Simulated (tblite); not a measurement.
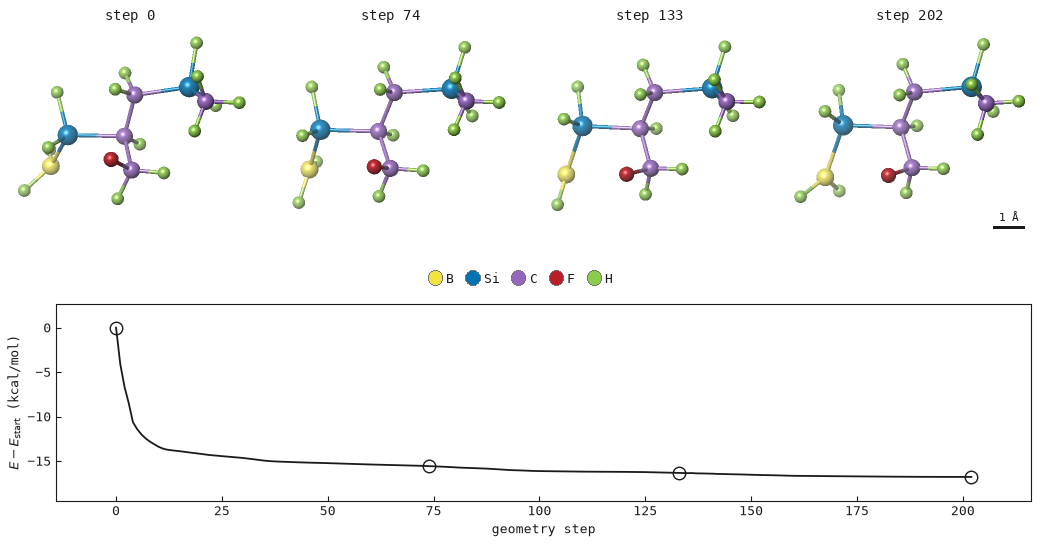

Frames of a relaxation of C4H14BFSi2, marked on the history of the run. The picture is a ball-and-stick view, seen from a free direction.

All numbers below come from tblite 0.8.0, GFN2-xTB geometry optimisation, gas phase. 

**Describe the path.**

The largest move after the best rigid fit is that of an H atom, 1.54 Å. By element the largest moves are H 1.54 Å, F 0.80 Å, B 0.69 Å, C 0.53 Å, Si 0.43 Å. Near-neighbour distances that change, for instance: C–Si 1.849 → 1.912 Å, C–Si 1.886 → 1.937 Å, C–H 1.136 → 1.091 Å, B–Si 1.912 → 1.954 Å. Bond angles that change, for instance: B–Si–H 109.0° → 115.7°, Si–C–C 104.7° → 111.3°, H–C–H 113.4° → 107.2°. Among other motions, groups turn about C–Si by about 50°, C–Si by about 20°. The energy falls by 16.8 kcal/mol in 202 geometry steps. From step 0 to 74: an H atom moves most (0.64 Å), energy −15.6 kcal/mol. From step 74 to 133: an H atom moves most (0.60 Å), energy −0.76 kcal/mol. From step 133 to 202: an H atom moves most (0.75 Å), energy −0.46 kcal/mol.

```json
{"step": "0", "E − E(0), kcal/mol": "0.00"}
{"step": "1", "E − E(0), kcal/mol": "-4.10"}
{"step": "2", "E − E(0), kcal/mol": "-6.65"}
{"step": "3", "E − E(0), kcal/mol": "-8.50"}
{"step": "4", "E − E(0), kcal/mol": "-10.65"}
{"step": "5", "E − E(0), kcal/mol": "-11.42"}
{"step": "6", "E − E(0), kcal/mol": "-12.01"}
{"step": "7", "E − E(0), kcal/mol": "-12.47"}
{"step": "8", "E − E(0), kcal/mol": "-12.81"}
{"step": "9", "E − E(0), kcal/mol": "-13.11"}
{"step": "10", "E − E(0), kcal/mol": "-13.39"}
{"step": "20", "E − E(0), kcal/mol": "-14.20"}
{"step": "30", "E − E(0), kcal/mol": "-14.66"}
{"step": "40", "E − E(0), kcal/mol": "-15.10"}
{"step": "50", "E − E(0), kcal/mol": "-15.24"}
{"step": "61", "E − E(0), kcal/mol": "-15.41"}
{"step": "71", "E − E(0), kcal/mol": "-15.53"}
{"step": "81", "E − E(0), kcal/mol": "-15.74"}
{"step": "91", "E − E(0), kcal/mol": "-15.97"}
{"step": "101", "E − E(0), kcal/mol": "-16.14"}
{"step": "111", "E − E(0), kcal/mol": "-16.20"}
{"step": "121", "E − E(0), kcal/mol": "-16.23"}
{"step": "131", "E − E(0), kcal/mol": "-16.32"}
{"step": "141", "E − E(0), kcal/mol": "-16.43"}
{"step": "151", "E − E(0), kcal/mol": "-16.56"}
{"step": "162", "E − E(0), kcal/mol": "-16.68"}
{"step": "172", "E − E(0), kcal/mol": "-16.72"}
{"step": "182", "E − E(0), kcal/mol": "-16.76"}
{"step": "192", "E − E(0), kcal/mol": "-16.79"}
{"step": "202", "E − E(0), kcal/mol": "-16.80"}
```

The GFN2-xTB geometry optimisation behind this (22 atoms in its input) took 3.2 s of wall time on one thread of Arm Neoverse N1, with a peak memory of 0.18 GiB. The host was shared, so the time is rough.
